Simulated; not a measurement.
# H$_{5}$N$_{3}$Si···H···H: what the fields show

The calculation's input:

```
crystal:
  periodic: [false, false, false]
  atoms:
    - {symbol: Si, position_ang: [0.043961, 0.135247, -0.110593]}
    - {symbol: H, position_ang: [0.336282, -1.439376, -0.952532]}
    - {symbol: N, position_ang: [0.584696, 0.734224, -1.510578]}
    - {symbol: H, position_ang: [0.568726, -0.762243, -1.533559]}
    - {symbol: N, position_ang: [0.957986, 0.003237, 1.301917]}
    - {symbol: N, position_ang: [-1.579959, 0.045431, 0.339920]}
    - {symbol: H, position_ang: [0.740819, 1.659112, -1.873388]}
    - {symbol: H, position_ang: [1.960821, 0.061212, 1.264107]}
    - {symbol: H, position_ang: [0.613875, -0.304781, 2.194997]}
    - {symbol: H, position_ang: [-1.923305, -0.266821, 1.231796]}
    - {symbol: H, position_ang: [-2.303902, 0.134758, -0.352186]}
basis:
  gaussian: {orbitals: def2-TZVPP}
hamiltonian: {xc: pbe0, dispersion: d4}
output: {orbitals: {seedname: orbitals}}
```

Run with:

```sh
dft run in.yaml --threads 4 --pin off --events-out ev --progress --plain --max-ram 9574MiB
```

A transition-state structure; geometry: PBE0-D4/def2-TZVP.

Method: RKS PBE0-D4/def2-TZVPP.

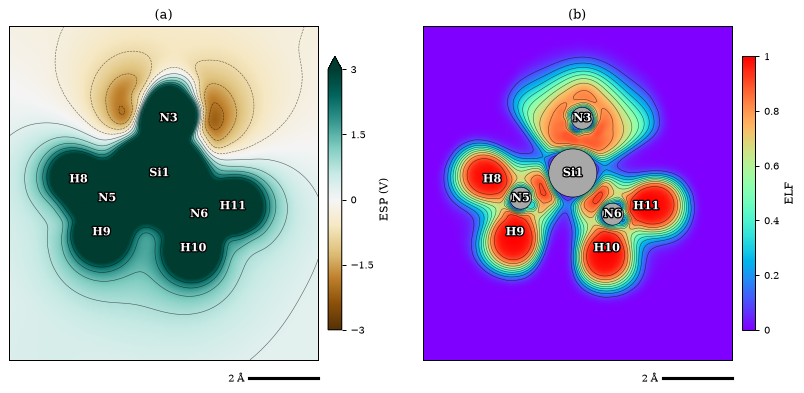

Figure 1. (a) molecular electrostatic potential; (b) ELF on the plane of atoms H10, N6 and H11. Grey discs cover the atomic cores in the ELF map.

> What does the map show?

The section cuts through Si, N and H sites. Si–N (1.62 Å): the ELF peaks at about 0.85 between the atoms, as expected for a short, strongly polar bond. N–H (1.01 Å): the ELF climbs to about 1 towards the hydrogen, as it does in any bond to H; an ordinary covalent bond to hydrogen. Si–N (1.69 Å): the ELF peaks at about 0.90 between the atoms (a polar covalent bond). Outside the dense part of the complex the potential is most negative (−2.2 V) near N3.

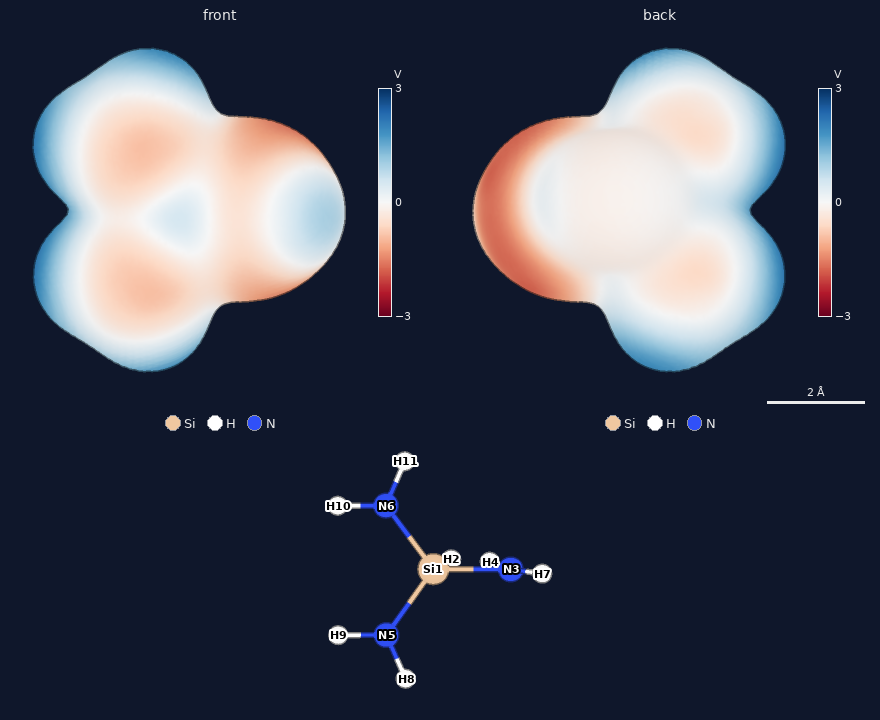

Figure 2. The electrostatic potential painted on the density surface at 0.002 e/bohr³, seen from the front and from behind; red is negative and blue positive. The bare structure is drawn below in the same view.

> Which sites attract a positive test charge, and which a negative one?

A positive charge is drawn to the negative regions and a negative charge to the positive ones. The most negative region (about −1.7 V) lies over N3, the most positive (about +2.1 V) over H9 and H10. N3 is a likely acceptor of a hydrogen bond.

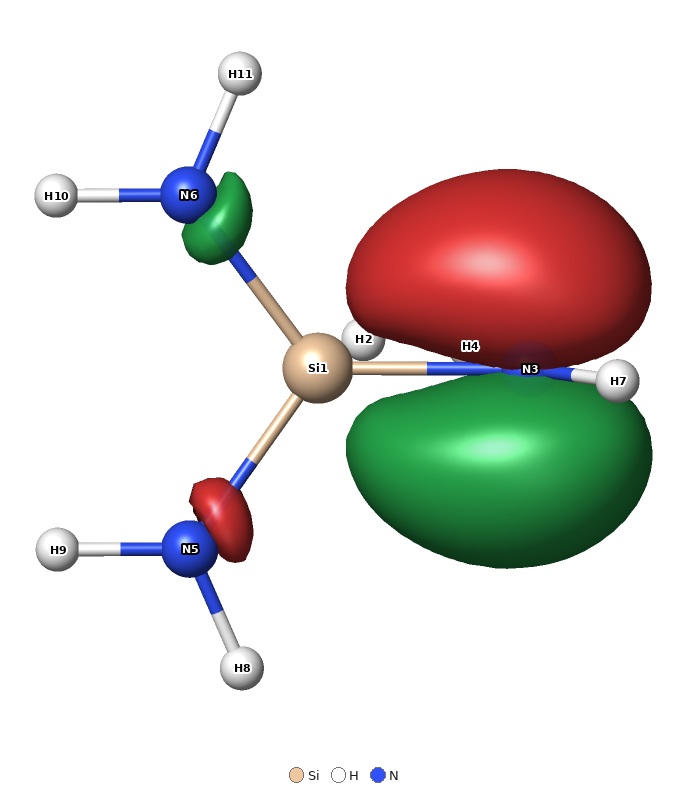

Figure 3. The HOMO at ±0.15 Å⁻³ᐟ² (green and red are the two phases), seen across its widest extent.

> Describe this orbital and give its energy.

It lies mainly on N3 (about 70 %) and Si1 (about 15 %); largely a lone pair of N3. Its energy is −6.52 eV.

The PBE0-D4/def2-TZVPP run behind this (11 atoms in its input) needed 1.9 s of wall time on 4 threads of Arm Neoverse V2. The host was shared, and the program was a development build.
